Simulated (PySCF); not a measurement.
**Spin–spin coupling calculation, with input and output: C7H6**

- system: C7H6
- method: PBE0/6-311+G(2d,p) indirect spin-spin coupling, non-relativistic, gas phase (PySCF 2.14.0)

The geometry comes from this level: GFN2-xTB. It belongs to a series of runs on one base structure; here: PBE0/6-311+G(2d,p); damp 0.3.

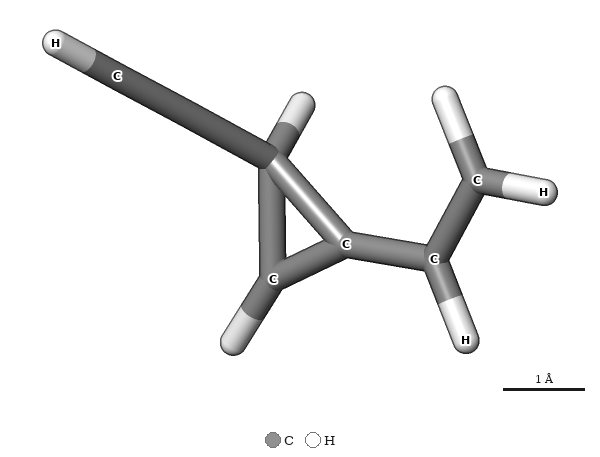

Figure 1. The input geometry (stick view, seen at a tilt). Bond lengths as drawn: C–C 1.20 to 1.51 Å and C–H 1.05 to 1.09 Å.

### Input
```
{"job": {"kind": "j", "xc": "PBE0", "basis": "6-311+G(2d,p)", "scf": {"damp": 0.3}}, "charge": 0, "multiplicity": 1}
C      2.773823     0.213066     0.914556
C      1.785139    -0.369235     0.567906
C      0.607058    -1.062552     0.142525
C      0.249174    -1.104852    -1.321612
C     -0.494761    -0.322339    -0.584036
C     -1.566374     0.589740    -0.398490
C     -1.831992     1.160907     0.774463
H      3.640975     0.715696     1.224083
H      0.347899    -1.910086     0.775984
H      0.529300    -1.516514    -2.258981
H     -2.168934     0.799435    -1.274107
H     -1.227779     0.955866     1.642596
H     -2.647915     1.851354     0.898792
```

The first line tells a small driver script what to run in PySCF; the rest is the geometry in Å.

Run on 1 CPU thread, shared host.

Launch command:
```bash
OMP_NUM_THREADS=1 python <driver script> task.json out
```

### What the program printed
```
damping 0.30 in the first 6 cycles
final grid: 110688 points
cycle   1  E = -269.8673748984  dE =  1.199e+00  |g| = 3.974e-01  |ddm| = 6.736e+00
cycle   2  E = -269.9043846594  dE = -3.701e-02  |g| = 1.552e-01  |ddm| = 3.562e+00
cycle   3  E = -269.9081494787  dE = -3.765e-03  |g| = 9.495e-02  |ddm| = 1.142e+00
cycle   4  E = -269.9081158241  dE =  3.365e-05  |g| = 9.666e-02  |ddm| = 5.531e-01
cycle   5  E = -269.9073089948  dE =  8.068e-04  |g| = 1.110e-01  |ddm| = 4.283e-01
cycle   6  E = -269.8956586322  dE =  1.165e-02  |g| = 2.349e-01  |ddm| = 7.364e-01
cycle   7  E = -269.8415591616  dE =  5.410e-02  |g| = 5.026e-01  |ddm| = 1.433e+00
cycle   8  E = -269.9105821442  dE = -6.902e-02  |g| = 2.308e-02  |ddm| = 9.640e-01
cycle   9  E = -269.9106848423  dE = -1.027e-04  |g| = 1.097e-02  |ddm| = 7.235e-02
cycle  10  E = -269.9107144806  dE = -2.964e-05  |g| = 1.977e-03  |ddm| = 3.428e-02
cycle  11  E = -269.9107153477  dE = -8.671e-07  |g| = 8.811e-04  |ddm| = 7.345e-03
cycle  12  E = -269.9107155347  dE = -1.870e-07  |g| = 2.083e-04  |ddm| = 2.554e-03
cycle  13  E = -269.9107155464  dE = -1.169e-08  |g| = 4.287e-05  |ddm| = 7.030e-04
cycle  14  E = -269.9107155469  dE = -5.576e-10  |g| = 1.216e-05  |ddm| = 1.650e-04
converged SCF energy = -269.9107155469

Indirect spin-spin couplings (Hz)
  i      j    bonds     total        FC       PSO       DSO        SD
  0 C    1 C    1    187.858   180.812     6.947     0.099         -
  0 C    2 C    2     16.153    16.394    -0.111    -0.130         -
  0 C    3 C    3      2.172     2.065     0.177    -0.071         -
  0 C    4 C    3      1.978     1.865     0.172    -0.060         -
  0 C    5 C    4      0.151     0.112     0.080    -0.041         -
  0 C    7 H    1    231.093   231.927    -1.309     0.475         -
  0 C    8 H    3      3.550     3.253     0.748    -0.451         -
  0 C    9 H    4      0.288     0.260     0.291    -0.264         -
  0 C   10 H    5      0.318     0.347     0.211    -0.239         -
  1 C    2 C    1     89.714    91.348    -1.888     0.254         -
  1 C    3 C    2     -4.610    -4.302    -0.305    -0.003         -
  1 C    4 C    2     -2.842    -2.583    -0.275     0.017         -
  1 C    5 C    3     -1.653    -1.622    -0.014    -0.017         -
  1 C    6 C    4      0.581     0.573     0.005     0.004         -
  1 C    7 H    2     47.259    42.863     5.597    -1.201         -
  1 C    8 H    2      4.949     5.181    -0.083    -0.149         -
  1 C    9 H    3     -1.242    -1.201     0.185    -0.226         -
  1 C   10 H    4     -0.235    -0.207     0.222    -0.250         -
  1 C   11 H    5     -0.553    -0.620    -0.154     0.222         -
  1 C   12 H    5     -0.649    -0.633     0.162    -0.178         -
  2 C    3 C    1      9.750    10.208    -0.651     0.192         -
  2 C    4 C    1      8.469     8.792    -0.555     0.231         -
  2 C    5 C    2     -0.358    -0.176    -0.140    -0.042         -
  2 C    6 C    3      2.217     2.277    -0.050    -0.009         -
  2 C    7 H    3      4.230     4.223     0.471    -0.464         -
  2 C    8 H    1    158.997   157.514     0.448     1.035         -
  2 C    9 H    2      0.686     0.713     0.534    -0.560         -
  2 C   10 H    3      5.772     5.969     0.223    -0.419         -
  2 C   11 H    4      0.181     0.185    -0.224     0.220         -
  2 C   12 H    4      0.209     0.284     0.208    -0.283         -
  3 C    4 C    1     64.479    69.451    -5.172     0.199         -
  3 C    5 C    2     -2.511    -2.529     0.110    -0.092         -
  3 C    6 C    3      7.864     7.394     0.568    -0.098         -
  3 C    7 H    4     -2.315    -2.299     0.268    -0.284         -
  3 C    8 H    2     -3.333    -3.253     0.256    -0.336         -
  3 C    9 H    1    218.325   218.782    -1.236     0.779         -
  3 C   10 H    3      2.328     2.448     0.095    -0.215         -
  3 C   11 H    4     -2.021    -2.164     0.437    -0.294         -
  3 C   12 H    4     -0.607    -0.586     0.359    -0.380         -
  4 C    5 C    1     77.639    79.985    -2.609     0.263         -
  4 C    6 C    2     -2.527    -2.706     0.197    -0.019         -
  4 C    7 H    4     -1.985    -1.979     0.250    -0.256         -
  4 C    8 H    2     -1.216    -1.136     0.155    -0.235         -
  4 C    9 H    2      2.996     3.234     0.569    -0.807         -
  4 C   10 H    2      4.503     5.032    -0.370    -0.159         -
  4 C   11 H    3     11.302    11.315    -0.135     0.122         -
  4 C   12 H    3     16.065    16.184     0.318    -0.437         -
  5 C    6 C    1     72.144    80.886    -8.889     0.147         -
  5 C    7 H    5     -0.301    -0.273     0.153    -0.181         -
  5 C    8 H    3     -1.950    -1.886     0.167    -0.230         -
  5 C    9 H    3      2.048     2.103     0.302    -0.357         -
  5 C   10 H    1    144.545   143.446     0.255     0.844         -
  5 C   11 H    2     -5.081    -3.314    -1.284    -0.483         -
  5 C   12 H    2     -1.910    -0.209    -1.179    -0.522         -
  6 C    8 H    4      0.802     0.859     0.042    -0.099         -
  6 C    9 H    4     -1.406    -1.371     0.332    -0.366         -
  6 C   10 H    2     -2.066    -0.432    -1.072    -0.562         -
  6 C   11 H    1    145.292   144.623     0.062     0.606         -
  6 C   12 H    1    144.480   143.761     0.169     0.550         -
  7 H    8 H    4     -2.324    -2.168     1.424    -1.580         -
  7 H    9 H    5     -0.611    -0.474     0.842    -0.978         -
  7 H   10 H    6     -0.446    -0.315     0.723    -0.854         -
  8 H    9 H    3     -1.135    -0.829     1.650    -1.956         -
  8 H   10 H    4     -0.433    -0.198     1.268    -1.503         -
  8 H   11 H    5     -0.928    -0.971    -0.383     0.426         -
  8 H   12 H    5     -1.158    -0.990     0.874    -1.041         -
  9 H   10 H    4     -0.517    -0.428     0.629    -0.718         -
  9 H   11 H    5      1.655     1.819     1.146    -1.311         -
  9 H   12 H    5      1.800     1.996     1.045    -1.241         -
 10 H   11 H    3     14.968    15.835     2.427    -3.295         -
 10 H   12 H    3     10.221    10.583     0.416    -0.779         -
 11 H   12 H    2     -2.271    -1.992     3.277    -3.556         -
```

### Summary

```csv
quantity,value
outcome,converged
total energy,−269.910716 hartree
HOMO,−6.98 eV
LUMO,−1.41 eV
dipole moment,1.39 D
wall time,32 s
peak memory,0.89 GiB
```

### Remarks

Settings chosen away from the usual ones: PBE0/6-311+G(2d,p); damp 0.3.

Hardware used: one thread of Intel Xeon Platinum 8488C. The machine was shared with other jobs.
